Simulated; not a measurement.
## Energy and gradient calculation, with input and output: Ge2F6

System: Ge2F6.
Method: HF/STO-3G, RHF.

The geometry comes from this level: GFN2-xTB. Figures and captions count atoms from 1; the log counts them from 0 in places.

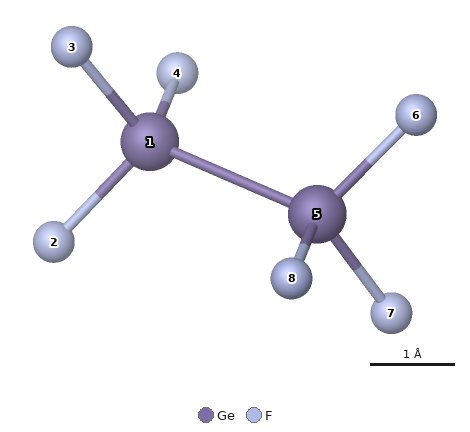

Fig. 1: The input geometry (ball-and-stick view, seen at a tilt; atoms are numbered from 1 in the order of the input). Sticks mark near contacts. Bond lengths as drawn: F–Ge 1.73 Å and Ge–Ge 2.49 Å.

Key numbers:

- outcome: converged
- total energy: −4691.839202 hartree
- basis functions: 66
- largest force: 1.604 eV/Å
- SCF solution under orbital rotations: stable
- HOMO: −9.16 eV
- LUMO: 6.76 eV
- dipole moment: 0.04 D
- hardware: 1 thread of Intel Xeon @ 2.70GHz, 189 GiB of memory available, shared host
- wall time: 5.4 s
- peak memory: 0.23 GiB

Input file:
```yaml
basis:
  gaussian:
    orbitals: STO-3G
crystal:
  periodic: [false, false, false]
  atoms:
    - {symbol: Ge, position_ang: [-0.756470, 0.782050, -0.599890]}
    - {symbol: F, position_ang: [-2.282910, 1.045300, 0.163630]}
    - {symbol: F, position_ang: [-0.138740, 2.378300, -0.827460]}
    - {symbol: F, position_ang: [-1.184270, 0.283320, -2.197020]}
    - {symbol: Ge, position_ang: [0.759730, -0.777620, 0.602470]}
    - {symbol: F, position_ang: [2.257060, -1.098370, -0.196680]}
    - {symbol: F, position_ang: [0.098360, -2.350980, 0.878080]}
    - {symbol: F, position_ang: [1.247230, -0.262000, 2.176870]}
hamiltonian:
  xc: hf
accuracy: high
output:
  forces: true
  orbitals: {seedname: orbitals}
```

Launch command:
```bash
dft run molecule.yaml --threads 1 --pin off --max-ram 3480MiB --events-out events.jsonl --progress --plain --runs-dir runs
```

Output:
```
Functional definition: HF
  name "HF"
  exchange = exact_x
  correlation = 0
1233 factors; integrals over basis functions are off by at most 5.8e-8 eV
mean field evaluation 1: about -127662.8176 eV, gradient 4.0e1 eV
mean field evaluation 2: about -127662.9898 eV, gradient 4.0e1 eV
mean field evaluation 4: about -127671.3875 eV, gradient 2.8e0 eV
mean field evaluation 8: about -127671.4487 eV, gradient 1.8e-5 eV
mean field -127671.44874280 eV, -4691.8392024818 hartree, gradient 1.5e-8 eV, S^2 0.000000; 0 other end points of the search recorded, 0 dependent functions left out
the calculation of the forces begins
reference -127671.44874280 eV, -4691.8392024818 hartree; 59, 59 occupied and 7, 7 virtual orbitals, 1233 factors
Total energy: -127671.44874280 eV, -4691.8392024818 hartree
Atom 0 at    -0.756470     0.782050    -0.599890 Å, force    -0.730834     0.728663    -0.581822 eV/Å
Atom 1 at    -2.282910     1.045300     0.163630 Å, force     1.417297    -0.340576    -0.558230 eV/Å
Atom 2 at    -0.138740     2.378300    -0.827460 Å, force    -0.404748    -1.476722     0.288510 eV/Å
Atom 3 at    -1.184270     0.283320    -2.197020 Å, force     0.477159     0.311950     1.451868 eV/Å
Atom 4 at     0.759730    -0.777620     0.602470 Å, force     0.699675    -0.788781     0.569894 eV/Å
Atom 5 at     2.257060    -1.098370    -0.196680 Å, force    -1.401871     0.388513     0.594597 eV/Å
Atom 6 at     0.098360    -2.350980     0.878080 Å, force     0.480149     1.494739    -0.329207 eV/Å
Atom 7 at     1.247230    -0.262000     2.176870 Å, force    -0.536826    -0.317786    -1.435609 eV/Å
Dipole moment:     0.004381     0.004930     0.003415 e Å
```

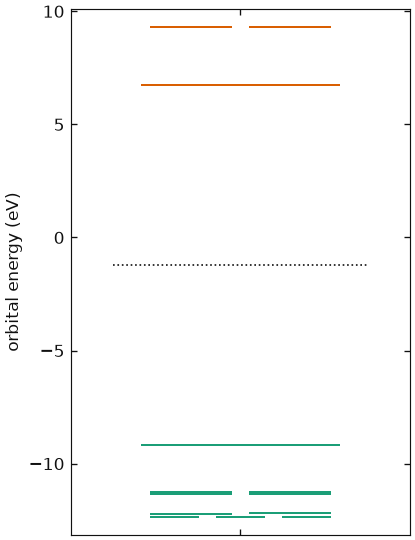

Fig. 2: Orbital energies near the frontier; the dotted line parts filled from empty levels, and levels within 0.02 eV of each other stand side by side. Highest filled −9.16 eV, lowest empty 6.76 eV, 15.92 eV apart.

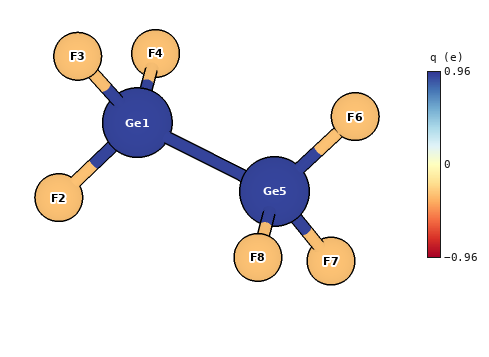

Fig. 3: Mulliken charges, as the colour of each atom (ball-and-stick view, seen at a tilt; atoms are numbered from 1 in the order of the input). By element: Ge +0.91 and F −0.30 e.
